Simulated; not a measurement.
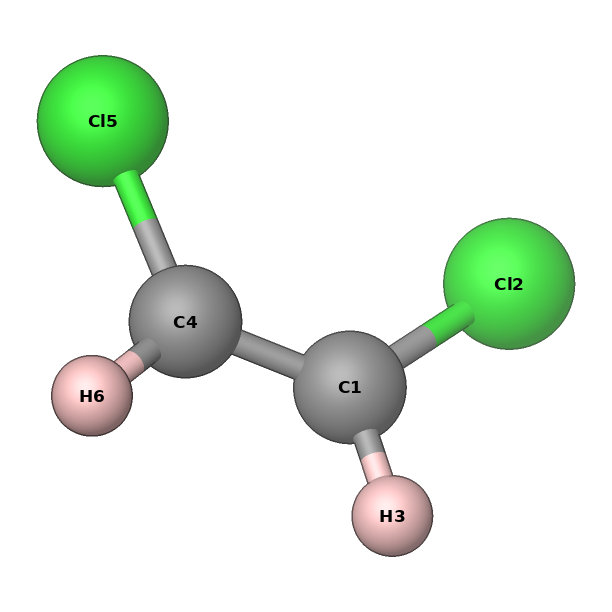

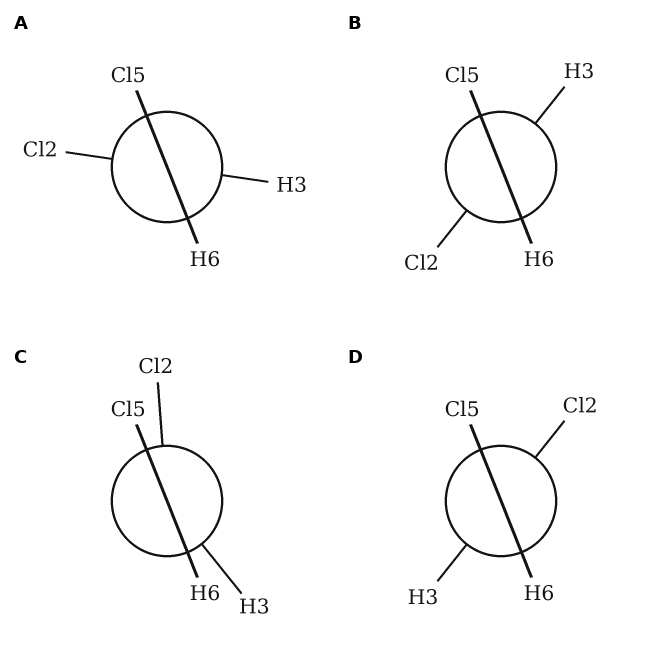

Depth is shown by fading: the farther an atom, the more it takes the colour of the background. Bonds that would overlap in a projection are set slightly apart. Computed geometry: PBE0-D4/def2-TZVP optimisation.

Question: Which Newman projection shows the view along C4–C1, with C4 in front?

Answer: C. The torsion angle Cl5–C4–C1–Cl2 is 0°, synperiplanar (eclipsed).

Run time: the PBE0-D4/def2-TZVP relaxation behind this (6 atoms in its input) took 3.2 s on 4 threads of AMD EPYC 9R45. The host was shared, and the program was a development build.
